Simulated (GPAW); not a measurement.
# Eigenchannels: BN in line between two Sn chains

The transmission of BN in line between two Sn chains is taken apart here into eigenchannels, independent ways through the junction (PBE in GPAW, DZP basis). They are numbered by size at each energy, so that one number can stand for different waves at different energies. Spin–orbit coupling is left out. Both spins are treated alike.

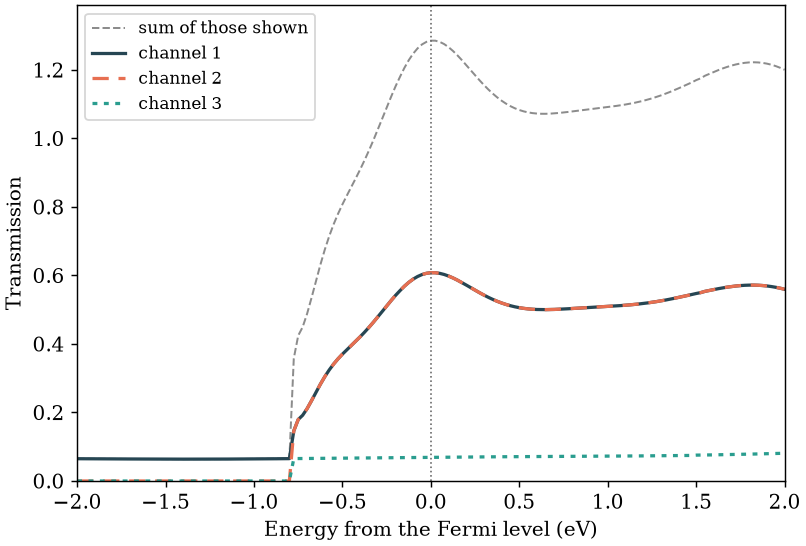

At the Fermi level channel 1, channel 2 and channel 3 pass 0.61, 0.61 and 0.07 of an electron wave for each spin. In this window channel 2 passes more than a tenth only from −0.78 eV on. The leads are straight, evenly spaced chains, which a free chain of such atoms needn't be.

Unless a measurement is named, the values are calculated.

Cost of the run (GPAW, transmission, PBE, LCAO, Sn12BN, 14 atoms, k-mesh 1×1×2, basis dzp, transverse mesh 1×1): 1.8 min of wall time on 1 thread of Arm Neoverse V1, shared host.
